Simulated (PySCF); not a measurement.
# B2N2H6: polarizability calculation

- system: B2N2H6
- method: HF/6-31G*, RHF (PySCF 2.14.0)

The geometry comes from this level: GFN2-xTB.

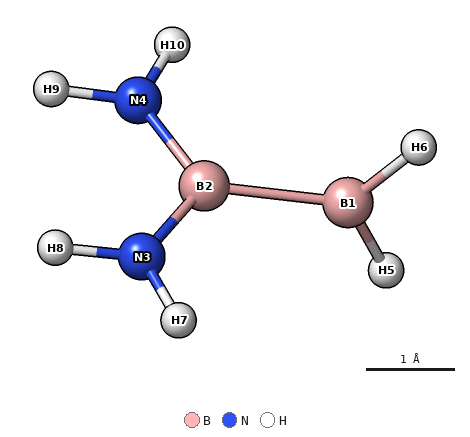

Fig. 1: The structure (ball-and-stick view, seen at a tilt; atoms are numbered from 1 in the order of the input). Bond lengths as drawn: B–B 1.67 Å, B–H 1.17 Å, B–N 1.41 Å and H–N 1.00 to 1.01 Å.

### The input (input.py)
```python
import numpy
from pyscf import gto, scf
from pyscf.prop.polarizability import rhf

system = gto.Mole()
system.atom = '''
B   -1.329670   0.502740  -0.752740
B    0.049890  -0.019130   0.028540
N    0.761820  -1.162530  -0.397380
N    0.572370   0.658180   1.152740
H   -2.397390   0.086250  -0.496430
H   -1.307810   1.314030  -1.601580
H    0.493010  -1.729340  -1.180110
H    1.598580  -1.491050   0.054320
H    1.398560   0.358740   1.642650
H    0.160630   1.482110   1.549980
'''
system.max_memory = 40
system.basis = '6-31g*'
system.verbose = 4
system.build()

hf = scf.RHF(system)
hf.conv_tol = 1e-08
hf.direct_scf_tol = 1e-08
hf.max_cycle = 60
hf.kernel()

energy = hf.e_tot
print('E(%s) = %.9f' % ('HF', energy))
pol = rhf.Polarizability(hf)
alpha = pol.polarizability()
print('isotropic polarizability %.4f bohr^3' % (numpy.trace(alpha) / 3))
alpha_w = pol.polarizability_with_freq(freq=0.0774)
beta = pol.hyper_polarizability()
```

Machine: 1 thread of Arm Neoverse V1, 24 GiB of memory available, shared host.

Run as:
```bash
OMP_NUM_THREADS=1 python input.py
```

### The program's output
```
PySCF version 2.14.0

[INPUT] num. atoms = 10
[INPUT] num. electrons = 30
[INPUT] charge = 0
[INPUT] spin (= nelec alpha-beta = 2S) = 0
[INPUT] symmetry False subgroup None
[INPUT] Mole.unit = angstrom
[INPUT] Symbol           X                Y                Z      unit          X                Y                Z       unit  Magmom
[INPUT]  1 B     -1.329670000000   0.502740000000  -0.752740000000 AA   -2.512712136050   0.950040911864  -1.422472443005 Bohr   0.0
[INPUT]  2 B      0.049890000000  -0.019130000000   0.028540000000 AA    0.094278436355  -0.036150460763   0.053932783595 Bohr   0.0
[INPUT]  3 N      0.761820000000  -1.162530000000  -0.397380000000 AA    1.439631156216  -2.196863311591  -0.750939367380 Bohr   0.0
[INPUT]  4 N      0.572370000000   0.658180000000   1.152740000000 AA    1.081622541917   1.243779940666   2.178362892831 Bohr   0.0
[INPUT]  5 H     -2.397390000000   0.086250000000  -0.496430000000 AA   -4.530410513771   0.162988878244  -0.938116740018 Bohr   0.0
[INPUT]  6 H     -1.307810000000   1.314030000000  -1.601580000000 AA   -2.471402722967   2.483156819462  -3.026547566581 Bohr   0.0
[INPUT]  7 H      0.493010000000  -1.729340000000  -1.180110000000 AA    0.931653876672  -3.267978976255  -2.230084696860 Bohr   0.0
[INPUT]  8 H      1.598580000000  -1.491050000000   0.054320000000 AA    3.020878388207  -2.817676138033   0.102649923086 Bohr   0.0
[INPUT]  9 H      1.398560000000   0.358740000000   1.642650000000 AA    2.642895368772   0.677920349926   3.104158618517 Bohr   0.0
[INPUT] 10 H      0.160630000000   1.482110000000   1.549980000000 AA    0.303546707389   2.800781986479   2.929037698553 Bohr   0.0

nuclear repulsion = 100.276996464432
number of shells = 36
number of NR pGTOs = 132
number of NR cGTOs = 68
basis = 6-31g*
ecp = {}

******** <class 'pyscf.scf.hf.RHF'> ********
method = RHF
initial guess = minao
damping factor = 0
level_shift factor = 0
DIIS = <class 'pyscf.scf.diis.CDIIS'>
diis_start_cycle = 1
diis_space = 8
diis_damp = 0
SCF conv_tol = 1e-08
SCF conv_tol_grad = None
SCF max_cycles = 60
direct_scf = True
direct_scf_tol = 1e-08
Set gradient conv threshold to 0.0001
Initial guess from minao.
init E= -162.254274625195
  HOMO = -0.276583492405097  LUMO = -0.0237869996639244  gap/eV = 6.87894
cycle= 1 E= -161.741886184308  delta_E= 0.512  |g|= 0.387  |ddm|=  2.6
  HOMO = -0.337441278955861  LUMO = 0.093136249785144  gap/eV = 11.71661
cycle= 2 E= -161.790907874975  delta_E= -0.049  |g|= 0.125  |ddm|= 0.45
  HOMO = -0.378296716043764  LUMO = 0.102069559540204  gap/eV = 13.07143
cycle= 3 E= -161.79542501782  delta_E= -0.00452  |g|= 0.0482  |ddm|= 0.148
  HOMO = -0.364237174450206  LUMO = 0.103784799988272  gap/eV = 12.73553
cycle= 4 E= -161.796103923804  delta_E= -0.000679  |g|= 0.00598  |ddm|= 0.0584
  HOMO = -0.365070520797748  LUMO = 0.102984071080371  gap/eV = 12.73641
cycle= 5 E= -161.79611704323  delta_E= -1.31e-05  |g|= 0.00151  |ddm|= 0.00886
  HOMO = -0.365379340738359  LUMO = 0.102798072506618  gap/eV = 12.73976
cycle= 6 E= -161.796118291692  delta_E= -1.25e-06  |g|= 0.000325  |ddm|= 0.00344
  HOMO = -0.365387541951316  LUMO = 0.102895792671216  gap/eV = 12.74264
cycle= 7 E= -161.796118357033  delta_E= -6.53e-08  |g|= 9.86e-05  |ddm|= 0.000737
  HOMO = -0.365399874740821  LUMO = 0.102870962168267  gap/eV = 12.74230
cycle= 8 E= -161.79611841055  delta_E= -5.35e-08  |g|= 1.67e-05  |ddm|= 0.000185
  HOMO = -0.36540169363884  LUMO = 0.102873978099319  gap/eV = 12.74243
cycle= 9 E= -161.796118634051  delta_E= -2.24e-07  |g|= 4.34e-06  |ddm|= 2.93e-05
  HOMO = -0.3654023701841  LUMO = 0.10287353603855  gap/eV = 12.74244
cycle= 10 E= -161.796118846461  delta_E= -2.12e-07  |g|= 1.68e-06  |ddm|= 1.5e-05
  HOMO = -0.365402500736872  LUMO = 0.102873425117949  gap/eV = 12.74244
cycle= 11 E= -161.796118657653  delta_E= 1.89e-07  |g|= 1.81e-06  |ddm|= 4.78e-06
  HOMO = -0.36540252975738  LUMO = 0.102873400396453  gap/eV = 12.74244
cycle= 12 E= -161.79611831062  delta_E= 3.47e-07  |g|= 3.89e-06  |ddm|= 3e-06
  HOMO = -0.365402540234073  LUMO = 0.102873390285337  gap/eV = 12.74244
cycle= 13 E= -161.796119014533  delta_E= -7.04e-07  |g|= 2.45e-06  |ddm|= 2.13e-06
  HOMO = -0.365402571163955  LUMO = 0.102873377616282  gap/eV = 12.74244
cycle= 14 E= -161.796119090948  delta_E= -7.64e-08  |g|= 1.71e-06  |ddm|= 3.01e-06
  HOMO = -0.365402582462732  LUMO = 0.102873360615687  gap/eV = 12.74244
cycle= 15 E= -161.796119182704  delta_E= -9.18e-08  |g|= 1.88e-06  |ddm|= 1.8e-06
  HOMO = -0.365402583091692  LUMO = 0.102873370324964  gap/eV = 12.74244
cycle= 16 E= -161.796119072545  delta_E= 1.1e-07  |g|= 1.77e-06  |ddm|= 2.61e-07
  HOMO = -0.365402573748995  LUMO = 0.102873377850671  gap/eV = 12.74244
cycle= 17 E= -161.796118994674  delta_E= 7.79e-08  |g|= 2.03e-06  |ddm|= 3.77e-07
  HOMO = -0.365402565472808  LUMO = 0.102873379082304  gap/eV = 12.74244
cycle= 18 E= -161.796119178415  delta_E= -1.84e-07  |g|= 2.16e-06  |ddm|= 1.08e-06
  HOMO = -0.365402591984746  LUMO = 0.102873362757279  gap/eV = 12.74244
cycle= 19 E= -161.796119071412  delta_E= 1.07e-07  |g|= 2.22e-06  |ddm|= 1.89e-06
  HOMO = -0.365402616839617  LUMO = 0.10287334881746  gap/eV = 12.74244
cycle= 20 E= -161.796119092801  delta_E= -2.14e-08  |g|= 2.12e-06  |ddm|= 4.72e-06
  HOMO = -0.365402611166102  LUMO = 0.102873346586799  gap/eV = 12.74244
cycle= 21 E= -161.796118985578  delta_E= 1.07e-07  |g|= 2.57e-06  |ddm|= 3.61e-06
  HOMO = -0.365402609899335  LUMO = 0.102873351608328  gap/eV = 12.74244
cycle= 22 E= -161.796119021721  delta_E= -3.61e-08  |g|= 2.97e-06  |ddm|= 1.51e-06
  HOMO = -0.365402624270823  LUMO = 0.10287335786759  gap/eV = 12.74244
cycle= 23 E= -161.796119012861  delta_E= 8.86e-09  |g|= 2.7e-06  |ddm|= 4.65e-06
  HOMO = -0.365402633246505  LUMO = 0.10287329926294  gap/eV = 12.74244
```

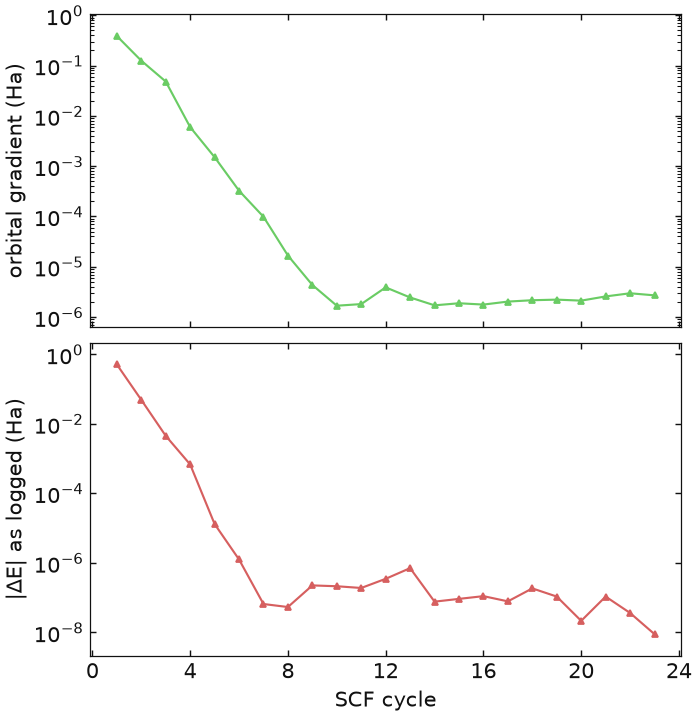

Fig. 2: Convergence of the self-consistent field: orbital gradient and size of the energy change against the SCF cycle. The residual lingers near 2 × 10⁻⁶ from about step 9 to 23 before it falls again.

```
Extra cycle  E= -161.796119123503  delta_E= -1.11e-07  |g|= 1.71e-06  |ddm|= 1.32e-05
converged SCF energy = -161.796119123503
E(HF) = -161.796119124
Isotropic polarizability 33.0123171499
Polarizability anisotropy 2.95292110685
isotropic polarizability 33.0123 bohr^3
```

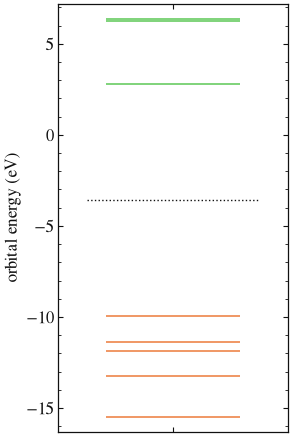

Fig. 3: Orbital energies near the frontier; the dotted line parts filled from empty levels, and levels within 0.02 eV of each other stand side by side. Highest filled −9.94 eV, lowest empty 2.80 eV, 12.74 eV apart.

### Key numbers

```json
{"quantity": "outcome", "value": "converged"}
{"quantity": "total energy", "value": "−161.796119 hartree"}
{"quantity": "basis functions", "value": "68"}
{"quantity": "HOMO", "value": "−9.94 eV"}
{"quantity": "LUMO", "value": "2.80 eV"}
{"quantity": "dipole moment", "value": "1.47 D"}
{"quantity": "wall time", "value": "68 s"}
{"quantity": "peak memory", "value": "0.11 GiB"}
```
